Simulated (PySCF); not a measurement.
## Geometry relaxation of C$_{3}$H$_{5}$GaO$_{2}$

The run: geometry relaxation of C$_{3}$H$_{5}$GaO$_{2}$, SMILES C1=C[O][GaH2-][O+]=C1. Method and program: PBE0-D3(BJ)/def2-SVP geometry optimisation, gas phase (PySCF 2.14.0).

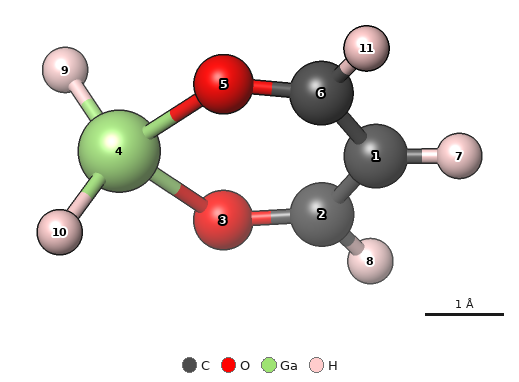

*The input geometry (ball-and-stick view, seen at a tilt; atoms are numbered from 1 in the order of the input). Sticks mark near contacts.*

Bond lengths as drawn: C–C 1.37 to 1.43 Å, C–H 1.07 to 1.11 Å, C–O 1.27 to 1.28 Å, Ga–H 1.53 to 1.56 Å and Ga–O 1.90 to 1.92 Å.

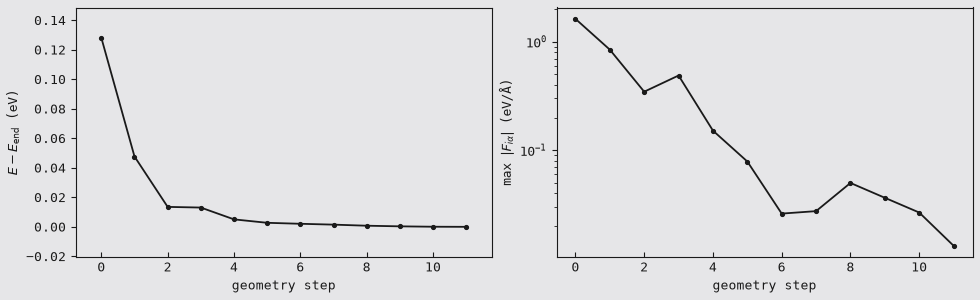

*Progress of the relaxation, step by step (steps are counted from 0).*

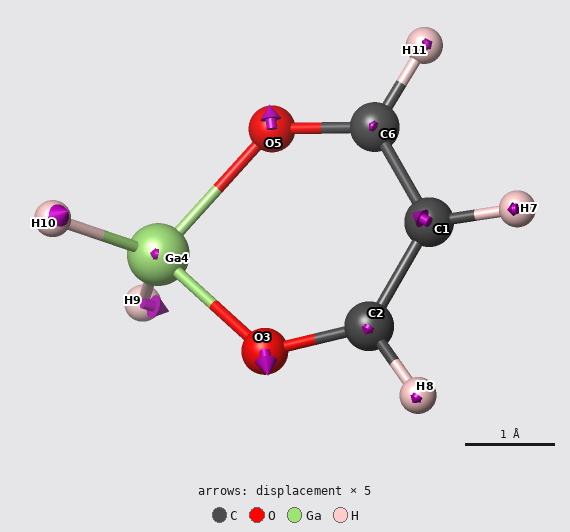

*The starting structure with the displacements as pink arrows, magnified 5 times (ball-and-stick view, seen at a tilt). The two geometries are laid on each other by the best rigid fit.*

The energy falls by 0.128 eV in 11 geometry steps. Largest force component: 1.6 eV/Å at the start, 0.013 eV/Å at the end. H9 moves most after the best rigid fit: 0.073 Å. By element the largest moves are H 0.073 Å, O 0.063 Å, C 0.049 Å, Ga 0.019 Å. Among the contacts that change: O3–Ga4 1.896 → 1.963 Å, Ga4–O5 1.918 → 1.965 Å, Ga4–H9 1.528 → 1.562 Å, C1–C6 1.427 → 1.398 Å. Among the angles that change: H9–Ga4–H10 123.6° → 129.6°, C2–C1–H7 122.1° → 118.6°, C2–O3–Ga4 128.2° → 125.4°. (Atoms are counted from 1 in the order of the input.)

The input that produced these results follows, with the program's output.

Input
```
{"job": {"xc": "PBE0", "basis": "def2-SVP", "d3": "d3bj", "grid": 1, "shake": 0.01, "kind": "geom"}, "charge": 0, "multiplicity": 1}
C      1.384380     0.396760     0.006470
C      1.057840    -0.916870     0.236600
O     -0.113310    -1.427820     0.256480
Ga    -1.777590    -0.559470    -0.013160
O     -0.883390     1.115840    -0.279850
C      0.359180     1.359050    -0.238950
H      2.401870     0.739480     0.005170
H      1.914800    -1.596220     0.417700
H     -2.391800    -1.015650    -1.335570
H     -2.566290    -0.514690     1.336770
H      0.652420     2.393740    -0.407330
```

The first line tells a small driver script what to run in PySCF; the rest is the geometry in Å.

Launch command:
```bash
OMP_NUM_THREADS=1 python <driver script> task.json out
```

The program's output
```
step   0  E = -2191.66462217  max force = 0.031587
step   1  E = -2191.66757978  max force = 0.016435
step   2  E = -2191.66883459  max force = 0.006734
step   3  E = -2191.66885111  max force = 0.009496
step   4  E = -2191.66914548  max force = 0.002950
step   5  E = -2191.66923081  max force = 0.001532
step   6  E = -2191.66925524  max force = 0.000508
step   7  E = -2191.66927653  max force = 0.000535
step   8  E = -2191.66930337  max force = 0.000973
step   9  E = -2191.66931892  max force = 0.000711
step  10  E = -2191.66932859  max force = 0.000520
step  11  E = -2191.66933116  max force = 0.000257
optimisation converged
```

Trajectory as extended XYZ (Å, eV, eV/Å), 12 frames, from step=0 to step=11
```
11
Properties=species:S:1:pos:R:3:forces:R:3 step=0 energy=-59638.23206
C     1.3844    0.3968    0.0065   -1.5077   1.6243  -0.3851
C     1.0578   -0.9169    0.2366   -0.3276  -1.0365   0.1270
O    -0.1133   -1.4278    0.2565    1.4262  -0.3024   0.1621
Ga   -1.7776   -0.5595   -0.0132   -0.6999  -0.0923   0.4641
O    -0.8834    1.1158   -0.2798    0.6900   0.9375  -0.1068
C     0.3592    1.3591   -0.2389    0.0637  -1.4117   0.2524
H     2.4019    0.7395    0.0052    0.6055   0.0292   0.0437
H     1.9148   -1.5962    0.4177   -0.3057  -0.2108   0.0339
H    -2.3918   -1.0156   -1.3356   -0.1340  -0.1477  -0.5859
H    -2.5663   -0.5147    1.3368    0.0822   0.0679   0.0973
H     0.6524    2.3937   -0.4073    0.1074   0.5425  -0.1026
11
Properties=species:S:1:pos:R:3:forces:R:3 step=1 energy=-59638.31254
C     1.3186    0.3608   -0.2914    0.0872  -0.0367   0.1358
C     1.0585   -0.9777    0.0274    0.2548   0.1091   0.0604
O    -0.0368   -1.4812    0.3851   -0.8451   0.1745  -0.0773
Ga   -1.8103   -0.5039    0.3165    0.5402   0.0320  -0.2494
O    -0.8872    1.2376   -0.0257   -0.4340  -0.5338   0.1408
C     0.3474    1.3634   -0.2433    0.2144   0.3140  -0.1791
H     2.3526    0.6475   -0.4936   -0.0848  -0.0099  -0.0864
H     1.9101   -1.6832   -0.0036    0.0422   0.0224   0.0045
H    -2.5038   -0.9711   -1.0239    0.1486   0.1069   0.2007
H    -2.3917   -0.4169    1.7588    0.0421  -0.0296   0.0340
H     0.6777    2.4081   -0.4250    0.0345  -0.1489   0.0158
11
Properties=species:S:1:pos:R:3:forces:R:3 step=2 energy=-59638.34669
C     1.3128    0.3611   -0.2799    0.1408   0.0193   0.0584
C     1.0505   -0.9750    0.0434    0.0177   0.0395  -0.0409
O    -0.0594   -1.4771    0.3711   -0.3117   0.1202  -0.0463
Ga   -1.7979   -0.5015    0.3107    0.3463   0.0130  -0.0127
O    -0.8891    1.2234   -0.0192   -0.1117  -0.1022   0.0317
C     0.3448    1.3674   -0.2497   -0.0499  -0.0819  -0.0172
H     2.3412    0.6422   -0.5069    0.0051  -0.0066  -0.0277
H     1.9039   -1.6796    0.0197   -0.0172   0.0157   0.0469
H    -2.4814   -0.9385   -1.0246   -0.0006   0.0248  -0.0028
H    -2.3680   -0.4441    1.7601    0.0130  -0.0114   0.0173
H     0.6774    2.4051   -0.4434   -0.0318  -0.0304  -0.0068
11
Properties=species:S:1:pos:R:3:forces:R:3 step=3 energy=-59638.34714
C     1.3348    0.3662   -0.2729   -0.4883  -0.1433   0.0898
C     1.0395   -0.9629    0.0479    0.2441  -0.2541   0.0288
O    -0.0832   -1.4633    0.3440    0.1383   0.1426  -0.0738
Ga   -1.7887   -0.4979    0.3063   -0.0203  -0.0580   0.1177
O    -0.8933    1.2064   -0.0136    0.1933  -0.0092  -0.0496
C     0.3400    1.3478   -0.2556    0.0696   0.3024  -0.0293
H     2.3612    0.6460   -0.5088   -0.0256  -0.0047   0.0233
H     1.8866   -1.6737    0.0594   -0.0066  -0.0376   0.0083
H    -2.4816   -0.8975   -1.0277   -0.0861  -0.0253  -0.0828
H    -2.3374   -0.4719    1.7665   -0.0184  -0.0010  -0.0027
H     0.6569    2.3842   -0.4642    0.0001   0.0882  -0.0297
11
Properties=species:S:1:pos:R:3:forces:R:3 step=4 energy=-59638.35515
C     1.3151    0.3600   -0.2640    0.1517   0.0266  -0.0705
C     1.0476   -0.9772    0.0472   -0.1458   0.1331   0.0832
O    -0.0807   -1.4671    0.3354    0.1082  -0.1220  -0.0259
Ga   -1.7804   -0.4957    0.3051   -0.0783  -0.0614   0.0542
O    -0.8923    1.2128   -0.0168    0.0269   0.1352  -0.0525
C     0.3387    1.3607   -0.2599   -0.0265  -0.1251   0.0657
H     2.3423    0.6405   -0.4948    0.0224   0.0149   0.0044
H     1.8975   -1.6843    0.0669   -0.0199  -0.0020  -0.0246
H    -2.4879   -0.8886   -1.0296   -0.0422  -0.0097  -0.0157
H    -2.3237   -0.4736    1.7679   -0.0137  -0.0004  -0.0060
H     0.6585    2.3959   -0.4760    0.0171   0.0108  -0.0122
11
Properties=species:S:1:pos:R:3:forces:R:3 step=5 energy=-59638.35747
C     1.3209    0.3622   -0.2654    0.0248   0.0076   0.0182
C     1.0458   -0.9726    0.0495    0.0390   0.0006  -0.0223
O    -0.0764   -1.4722    0.3406   -0.0788   0.0270  -0.0167
Ga   -1.7872   -0.4996    0.3066    0.0490  -0.0131  -0.0039
O    -0.8887    1.2157   -0.0217   -0.0021   0.0080  -0.0176
C     0.3441    1.3618   -0.2578   -0.0320  -0.0287   0.0055
H     2.3497    0.6421   -0.4918    0.0003  -0.0065   0.0022
H     1.8941   -1.6820    0.0542    0.0092   0.0061   0.0122
H    -2.4989   -0.9015   -1.0270   -0.0027   0.0103   0.0201
H    -2.3354   -0.4681    1.7669   -0.0004   0.0006   0.0005
H     0.6668    2.3976   -0.4728   -0.0062  -0.0117   0.0018
11
Properties=species:S:1:pos:R:3:forces:R:3 step=6 energy=-59638.35813
C     1.3233    0.3619   -0.2617   -0.0097  -0.0125   0.0076
C     1.0459   -0.9732    0.0487    0.0112  -0.0019   0.0106
O    -0.0797   -1.4710    0.3323   -0.0074   0.0072  -0.0250
Ga   -1.7867   -0.4984    0.3051    0.0126  -0.0135   0.0110
O    -0.8895    1.2147   -0.0257    0.0138   0.0028  -0.0261
C     0.3436    1.3590   -0.2600   -0.0071   0.0152   0.0144
H     2.3528    0.6424   -0.4840   -0.0006  -0.0003   0.0014
H     1.8942   -1.6826    0.0600   -0.0025  -0.0013   0.0028
H    -2.5059   -0.8947   -1.0246   -0.0107   0.0012   0.0053
H    -2.3292   -0.4689    1.7678   -0.0007   0.0012   0.0010
H     0.6659    2.3942   -0.4766    0.0011   0.0018  -0.0029
11
Properties=species:S:1:pos:R:3:forces:R:3 step=7 energy=-59638.35871
C     1.3261    0.3613   -0.2542   -0.0153  -0.0084  -0.0025
C     1.0450   -0.9746    0.0484   -0.0015   0.0010   0.0244
O    -0.0844   -1.4717    0.3190    0.0263  -0.0133  -0.0223
Ga   -1.7865   -0.4972    0.3025   -0.0198  -0.0012   0.0150
O    -0.8888    1.2142   -0.0356    0.0138   0.0033  -0.0275
C     0.3455    1.3578   -0.2628    0.0047   0.0162   0.0176
H     2.3572    0.6418   -0.4682    0.0001   0.0012   0.0010
H     1.8922   -1.6850    0.0659   -0.0036  -0.0039  -0.0046
H    -2.5204   -0.8879   -1.0202   -0.0098  -0.0040  -0.0022
H    -2.3196   -0.4675    1.7690    0.0017   0.0034   0.0017
H     0.6685    2.3921   -0.4824    0.0034   0.0058  -0.0004
11
Properties=species:S:1:pos:R:3:forces:R:3 step=8 energy=-59638.35944
C     1.3312    0.3593   -0.2389   -0.0116  -0.0020  -0.0082
C     1.0432   -0.9781    0.0478   -0.0268   0.0030   0.0250
O    -0.0926   -1.4745    0.2940    0.0500  -0.0304  -0.0140
Ga   -1.7884   -0.4938    0.2967   -0.0388   0.0227   0.0100
O    -0.8867    1.2143   -0.0590   -0.0052  -0.0167  -0.0184
C     0.3506    1.3560   -0.2673    0.0246   0.0215   0.0160
H     2.3660    0.6397   -0.4346    0.0001   0.0028  -0.0014
H     1.8878   -1.6912    0.0719   -0.0058  -0.0043  -0.0073
H    -2.5509   -0.8797   -1.0109    0.0002  -0.0080  -0.0072
H    -2.3026   -0.4573    1.7703    0.0082   0.0052   0.0030
H     0.6773    2.3888   -0.4886    0.0051   0.0061   0.0026
11
Properties=species:S:1:pos:R:3:forces:R:3 step=9 energy=-59638.35986
C     1.3346    0.3569   -0.2266   -0.0058   0.0102  -0.0079
C     1.0398   -0.9816    0.0468   -0.0207  -0.0032   0.0181
O    -0.0998   -1.4778    0.2752    0.0365  -0.0260  -0.0073
Ga   -1.7911   -0.4896    0.2912   -0.0355   0.0333   0.0024
O    -0.8841    1.2143   -0.0797   -0.0175  -0.0178  -0.0073
C     0.3561    1.3554   -0.2693    0.0236   0.0042   0.0095
H     2.3725    0.6362   -0.4071    0.0006  -0.0002  -0.0016
H     1.8818   -1.6976    0.0734   -0.0009  -0.0023  -0.0072
H    -2.5734   -0.8767   -1.0043    0.0071  -0.0060  -0.0067
H    -2.2888   -0.4437    1.7706    0.0103   0.0052   0.0029
H     0.6871    2.3874   -0.4888    0.0021   0.0025   0.0051
11
Properties=species:S:1:pos:R:3:forces:R:3 step=10 energy=-59638.36013
C     1.3370    0.3537   -0.2161    0.0018   0.0124  -0.0011
C     1.0359   -0.9859    0.0457   -0.0160  -0.0051  -0.0003
O    -0.1066   -1.4811    0.2606    0.0140  -0.0125   0.0001
Ga   -1.7946   -0.4834    0.2856   -0.0154   0.0267  -0.0041
O    -0.8815    1.2148   -0.0978   -0.0237  -0.0166   0.0053
C     0.3615    1.3545   -0.2692    0.0202  -0.0027  -0.0010
H     2.3775    0.6310   -0.3842    0.0001  -0.0014  -0.0004
H     1.8754   -1.7048    0.0712    0.0009  -0.0001  -0.0010
H    -2.5894   -0.8755   -1.0007    0.0095  -0.0014  -0.0032
H    -2.2777   -0.4261    1.7697    0.0083   0.0024   0.0016
H     0.6972    2.3862   -0.4835    0.0004  -0.0018   0.0042
11
Properties=species:S:1:pos:R:3:forces:R:3 step=11 energy=-59638.36020
C     1.3376    0.3512   -0.2123    0.0019   0.0084   0.0002
C     1.0326   -0.9887    0.0446   -0.0025  -0.0080  -0.0012
O    -0.1108   -1.4828    0.2557   -0.0002   0.0001  -0.0001
Ga   -1.7967   -0.4785    0.2827   -0.0033   0.0122  -0.0045
O    -0.8798    1.2156   -0.1036   -0.0132  -0.0048   0.0066
C     0.3646    1.3539   -0.2679    0.0075  -0.0069  -0.0021
H     2.3793    0.6266   -0.3760    0.0005  -0.0023   0.0004
H     1.8709   -1.7093    0.0691    0.0017   0.0006  -0.0003
H    -2.5926   -0.8740   -1.0018    0.0052   0.0021  -0.0008
H    -2.2736   -0.4164    1.7687    0.0033   0.0003   0.0003
H     0.7031    2.3856   -0.4778   -0.0009  -0.0018   0.0016
```

Results in brief

- outcome: converged
- total energy: −2191.669331 hartree
- dipole moment: 2.95 D
- point group: C2v
- hardware: 1 CPU thread, shared host
- wall time: 77 s
- peak memory: 0.54 GiB

Hardware: one thread of Arm Neoverse V2. The machine was shared with other jobs.
